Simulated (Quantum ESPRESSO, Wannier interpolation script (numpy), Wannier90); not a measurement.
# Spin Hall response of 2H PtS2 monolayer, part 3 of 3

Wanted: a Wannier model of 2H PtS2 monolayer with spin–orbit coupling and its spin Hall conductivity.

Quantum ESPRESSO and Wannier90; PBE, plane waves, spinors with spin–orbit coupling; Wannier interpolation.

So far. Step 3 (Relaxation): Over 10 geometries the lattice constant goes from 3.400 to 3.482 Å and the thickness between the outer atoms from 2.89 to 2.77 Å; the total force ends at 0 eV/Å. Step 4 (Self-consistent run): The run, held to time reversal, converged; its Fermi energy lies at 0.23 eV on this program's zero.

### Step 10. Berry-phase sums

Level of this step: Wannier interpolation of PBE plane-wave DFT on spinors with spin-orbit coupling, PseudoDojo norm-conserving fully relativistic potentials; rigid bands, intrinsic parts (Wannier interpolation script (numpy)).

The spin Berry curvature peaks sharply where spin–orbit coupling splits states near the Fermi energy, so the sum is repeated on finer meshes, and a temperature smooths the occupation step.

A script takes Wannier90's subspace and gauge as they are, with no iterations of its own, and reads the exact spin matrices. Pairs of states closer than 0.02 eV are damped in the spin and orbital sums (the key broadening serves the optics alone). Meshes are rounded to multiples of the Wannier mesh, and the results are averaged over the point group, which imposes its zeros and equalities. The cell holds 16.1 Å along the normal, vacuum included. Logs give S/cm of that cell; tables and results give the sheet's conductance, and components with a current or field along the normal have no meaning.

berry.in reads:

```
seed = w
model = wannier90
reduce_mesh = true
fermi_energy = 0.22846
temperature = 300
threads = 4
electrons = 22
meshes = 55 55 1  115 115 1  175 175 1
outer_window = -15.23 20.52
frozen_window = -15.23 3.23
broadening = 0.2
plane = -0.5 -0.5 -0.0  1 0 0  0 1 0
plane_points = 61
node_window = 0.2
node_mesh = 14
filled_bands = 22
```

Run with:

```bash
$ python berry.py berry.in
```

The log of the run:

```text
Wannier interpolation of Berry-phase quantities

 bands 94, functions 28, k-points 25 (5 5 1), neighbours 8
 states in the outer window: 76 to 92; frozen: 26 to 28
 subspace: Omega_I = 28.5562 A^2 [...]; least singular value of the projections 3.37e-01; [...]; share on the trial orbitals 0.9737
 total spread 37.8786 A^2
   n      centre (A)                     spread (A^2)
   1    0.0000    0.0000    8.0600     2.0881
   2    0.0000    0.0000    8.0600     2.0881
   3    0.0000    0.0000    8.0600     1.0031
   4    0.0000    0.0000    8.0600     1.0031
   5    0.0000   -0.0032    8.0600     0.9864
   6    0.0000   -0.0032    8.0600     0.9864
[...]
sums are averaged over 24 operations of the point group (12 with time reversal)
 Fermi level of the model for 22 electrons at 300 K: 0.2182 eV (-10 meV from the typed one)
 model ready after 1 s

 anomalous Hall conductivity at the Fermi level (S/cm)
   mesh            T = 0: yz          zx          xy    |  T: yz          zx          xy       seconds   points summed
   55   55    1          0.0         0.0         0.0  |         0.0         0.0         0.0       1.2      3025
  115  115    1          0.0         0.0         0.0  |         0.0         0.0         0.0       0.6      1400
  175  175    1          0.0         0.0         0.0  |         0.0         0.0         0.0       1.2      3000
 mesh 55 55 1: spin Hall z:xy x:yz y:zx      95.0     -21.4      -0.9; orbital     897.6    -378.4     199.9; Nernst   0.000   0.000   0.000
 mesh 115 115 1: spin Hall z:xy x:yz y:zx      94.2     -21.4      -1.1; orbital     899.0    -378.4     201.6; Nernst   0.000   0.000   0.000
 mesh 175 175 1: spin Hall z:xy x:yz y:zx      94.2     -21.3      -1.1; orbital     899.9    -378.0     200.6; Nernst   0.000   0.000   0.000
 largest part removed by the averaging on the shifted mesh 55 55 1 (noise of model and mesh): ahc 10, shc 0, ohc 3

 at the Fermi level, T = 300 K: states below 22.000, density of states 2.809 /eV a cell
[...]
plasma energies xx yy zz (eV):    2.296    2.296    0.000
[...]
spin Hall conductivity ((hbar/e) S/cm); rows current, columns field
   x         0.0        0.0        0.0
             0.0        0.0      -21.3
             0.0        1.1        0.0
   y         0.0        0.0       21.3
             0.0        0.0        0.0
            -1.1        0.0        0.0
   z         0.0       94.2        0.0
           -94.2        0.0        0.0
             0.0        0.0        0.0
 orbital (atom-centred) Hall conductivity ((hbar/e) S/cm); rows current, columns field
   x         0.0        0.0        0.0
             0.0        0.0     -378.0
             0.0     -200.6        0.0
   y         0.0        0.0      378.0
             0.0        0.0        0.0
           200.6        0.0        0.0
   z         0.0      899.9        0.0
          -899.9        0.0        0.0
             0.0        0.0        0.0
[...]
curvature map on 61 x 61 points: largest |Omega| x y z (A^2)        0.0        0.0       62.6

 touching points of neighbouring bands within 0.2 eV: 18 found (1 s; the search isn't exhaustive)
    k (fractional)              lower band  E-EF (eV)  Chern number
   0.0002  -0.0002   0.0000       19       0.176 line or unresolved
   0.1500  -0.2797   0.0000       22      -0.175 line or unresolved
  -0.2797   0.1499   0.0000       22      -0.175 line or unresolved
   0.2232  -0.1980   0.0000       22      -0.042 line or unresolved
  -0.1980   0.2232   0.0000       22      -0.042 line or unresolved
   0.0539   0.1909   0.0000       22      -0.085 line or unresolved
   0.1909   0.0539   0.0000       22      -0.085 line or unresolved
  -0.1953   0.1953   0.0000       23       0.045 line or unresolved
   0.1964  -0.1964   0.0000       23       0.038 line or unresolved
  -0.1196  -0.1279   0.0000       22      -0.110 line or unresolved
   0.2335  -0.0629   0.0000       22      -0.061 line or unresolved
  -0.0621   0.2332   0.0000       22      -0.060 line or unresolved
   0.1952  -0.1952   0.0000       21      -0.078 line or unresolved
  -0.2013   0.2013   0.0000       21      -0.077 line or unresolved
   0.0366  -0.2251   0.0000       22      -0.042 line or unresolved
  -0.2250   0.0366   0.0000       22      -0.042 line or unresolved
  -0.2152   0.2152   0.0000       21      -0.095 line or unresolved
   0.2178  -0.2178   0.0000       21      -0.106 line or unresolved

 hybrid Wannier centres of the lowest 22 bands of the model
   normal  place   least direct gap (eV)   Z2
   b3      0.0          0.002      not separated

 done after 8 s
```

Run time: 8 s. Hardware: 4 threads of Arm Neoverse V1, shared host; peak memory 0.19 GiB; 17 s of CPU time.

The model follows the run's bands within 1.5 eV of the Fermi energy to 14 meV r.m.s. and 57 meV at worst, inside the 50 and 400 meV that were set as limits.

On the meshes from coarse to fine the spin Hall component z:xy at 300 K reads 0.395, 0.392 and 0.392 (hbar/e) e²/h. The last step changes it by under 1 %, so at the Fermi energy the sum has settled for this model.

The hybrid Wannier centre by k along the second vector; 7 of 22 lines; values in fraction of the first vector:

| k along the second vector | 1 | 2 | 3 | 4 | 5 | 6 | 7 |
| --- | --- | --- | --- | --- | --- | --- | --- |
| 0.0 | 0.011 | 0.011 | 0.094 | 0.094 | 0.148 | 0.148 | 0.261 |
| 0.1 | 0.006 | 0.014 | 0.094 | 0.109 | 0.17 | 0.206 | 0.214 |
| 0.2 | 0.003 | 0.005 | 0.012 | 0.059 | 0.11 | 0.129 | 0.186 |
| 0.3 | 0 | 0.00600 | 0.00700 | 0.104 | 0.104 | 0.211 | 0.211 |
| 0.4 | 0 | 0 | 0.008 | 0.008 | 0.101 | 0.102 | 0.23 |
| 0.5 | 0 | 0 | 0.009 | 0.009 | 0.101 | 0.101 | 0.235 |
| 0.6 | 0 | 0 | 0.008 | 0.00800 | 0.101 | 0.102 | 0.23 |
| 0.7 | 0 | 0.006 | 0.00700 | 0.104 | 0.104 | 0.211 | 0.211 |
| 0.8 | 0.003 | 0.005 | 0.012 | 0.059 | 0.11 | 0.129 | 0.186 |
| 0.9 | 0.001 | 0.013 | 0.037 | 0.107 | 0.108 | 0.169 | 0.207 |
| 1.0 | 0.011 | 0.011 | 0.094 | 0.094 | 0.148 | 0.148 | 0.261 |

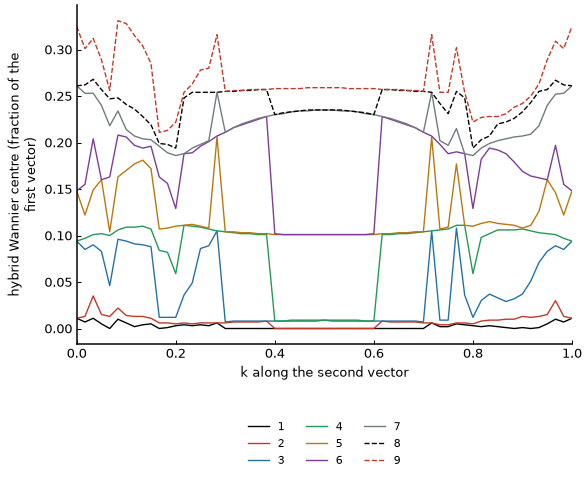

Hybrid Wannier centre against k along the second vector.

The lowest 22 bands of the model come within 1.7 meV of the next, too close against the model's miss for its index to be trusted.

T = 300 K, mesh [175, 175, 1]. Spin Hall conductivity, z:xy against shift of the Fermi energy, zero at the neutral filling:

| shift of the Fermi energy (eV) | spin Hall conductivity, z:xy ((hbar/e) e²/h) |
| --- | --- |
| -1.4 | 0.659 |
| -1.2 | 0.504 |
| -1.0 | 0.39 |
| -0.8 | 0.32 |
| -0.6 | 0.318 |
| -0.4 | 0.31 |
| -0.2 | 0.278 |
| 0.0 | 0.392 |
| 0.2 | 0.906 |
| 0.4 | 0.468 |
| 0.6 | 0.0130 |
| 0.8 | 0.486 |
| 1.0 | 0.63 |
| 1.2 | 0.151 |
| 1.4 | 0.132 |

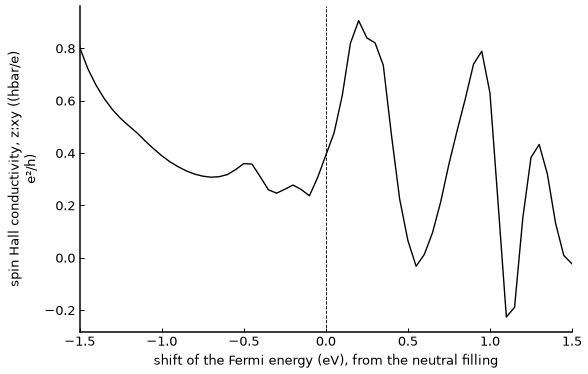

Spin Hall conductivity, z:xy against shift of the Fermi energy.

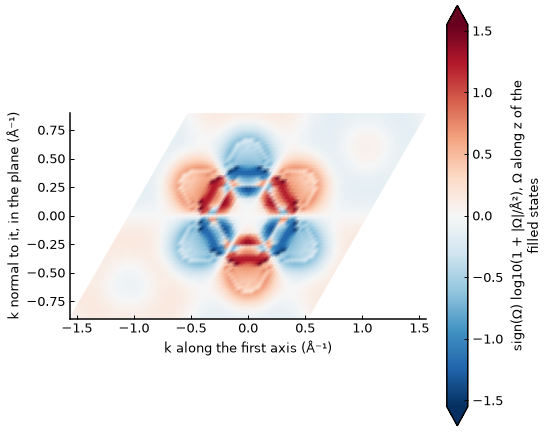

Sign(Ω) log10(1 + |Ω|/Å²), Ω along z of the filled states over k along [1.0, 0.0, 0.0] and k along [0.0, 1.0, 0.0].

### Step 11. A check by hand

The log gives 94.2 (ħ/e) × S/cm for a cell 16.12 Å high. A sheet's conductance is that value times the height: 94.2 S/cm × 16.12×10⁻⁸ cm = 1.519×10⁻⁵ S. One quantum is e²/h = 3.874×10⁻⁵ S, so the sheet carries 0.392 (ħ/e) × e²/h, whatever the vacuum.

### Step 12. What came out

```yaml
spin_hall_conductivity_z_xy_spin_current_field_at_300_k: 0.392 (hbar/e) e²/h
wannier_functions: 28, miss along the path 14 meV r.m.s. near the Fermi energy
```

**Reading.** The spin Hall conductivity z:xy is 0.392 (hbar/e) e²/h. Within ±1.0 eV this spin Hall component is largest in size, about 0.91, with the Fermi energy shifted by 0.20 eV; away from zero shift the mesh wasn't checked. The curvature on the map reaches about 63 Å². Only the intrinsic part is computed; wherever there are carriers, scattering adds side-jump and skew parts of either sign.

[Logs and program files are shortened in this print: banners, set-up blocks, solver, clock and traceback lines can be left out without a mark of their own.]

[Logs are printed without paths, hosts, clocks, repeated set-up lines and the standing remarks that a program may print on its own settings, such as how far it seeks lower states.]

[Hosts, paths, dates, database ids (printed as entryN), source tags and the programs' standing remarks are cut or masked in the printed files.]

[Where a cell is said to come from a database of computed structures, the database is the Materials Project.]

[Lattice constants of own cells that a recipe calls measured were typed without a cited source.]

[This study's Quantum ESPRESSO runs used version 7.5.]
